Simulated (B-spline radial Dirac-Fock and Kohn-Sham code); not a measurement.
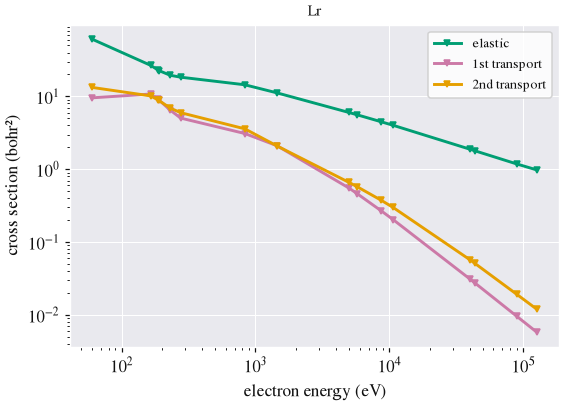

Integrated elastic and transport cross sections for electrons against energy. Species: the lawrencium atom. The calculation used Dirac partial waves in the static Dirac–Fock field with Furness–McCarthy exchange, no polarisation or absorption (a B-spline radial code).

**Why does the transport cross section fall faster?**

It weights each event by 1 − cos θ, and fast electrons are deflected by small angles: at 126 keV it is 170 times smaller than the elastic one.

**What are the elastic and first transport cross sections at 165 eV?**

26.7 and 10.8 bohr².
